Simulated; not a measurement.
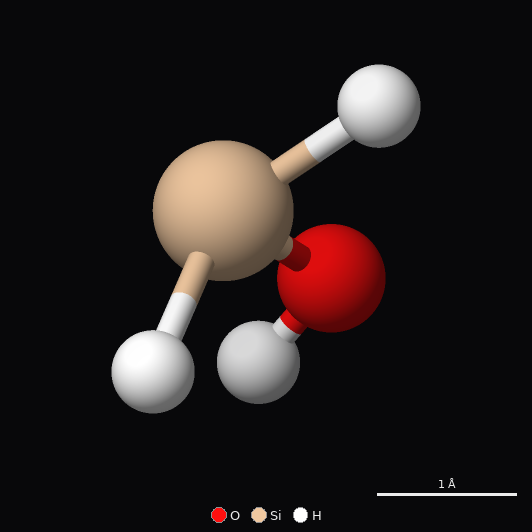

The structure as it stands in the input.

The calculation was set up as follows.

```yaml
crystal:
  periodic: [false, false, false]
  atoms:
    - {symbol: O, position_ang: [0.510249, -0.190626, 0.708904]}
    - {symbol: Si, position_ang: [0.142724, 0.219543, -0.472727]}
    - {symbol: H, position_ang: [0.451376, -1.008330, 0.533609]}
    - {symbol: H, position_ang: [-1.215565, -0.494170, -0.909040]}
    - {symbol: H, position_ang: [0.111216, 1.473583, 0.139254]}
basis:
  gaussian: {orbitals: def2-SVP}
magnetization: {spin_polarized: true, initial_magnetization: 1}
hamiltonian: {xc: pbe, dispersion: d4}
relax: {f_tol: 0.03, max_steps: 250}
```

It was started with:

```sh
dft run in.yaml --threads 2 --pin off --events-out ev --progress --plain --max-ram 4352MiB
```

What the program printed (its end):

```
513 factors; their error is unknown
mean field -9962.26788662 eV, -366.1065921655 hartree, gradient 1.1e-5 eV, S^2 0.751252; 1 other end points of the search recorded, 0 dependent functions left out
the calculation of the forces begins
reference -9962.26791412 eV, -366.1065931760 hartree; 13, 12 occupied and 34, 35 virtual orbitals, 513 factors
Total energy: -9962.32405482 eV, -366.1086563087 hartree
Atom 0 at     0.608002    -0.463858     0.865941 Å, force     0.000865     0.008344    -0.013071 eV/Å
Atom 1 at     0.063500     0.332283    -0.522679 Å, force     0.021251    -0.014249     0.017736 eV/Å
Atom 2 at     0.694955    -1.428897     0.768555 Å, force    -0.001762     0.000712     0.001616 eV/Å
Atom 3 at    -1.271789    -0.212556    -0.999088 Å, force    -0.017083    -0.002412    -0.009197 eV/Å
Atom 4 at    -0.094669     1.773028    -0.112729 Å, force    -0.003270     0.007605     0.002916 eV/Å
Dipole moment:     0.001049    -0.271816    -0.096457 e Å
```

Time and hardware: the run behind this (5 atoms in its input) took 11 s of wall time on 2 threads of Arm Neoverse N1. The host was shared, so the time is rough. The program was a development build.
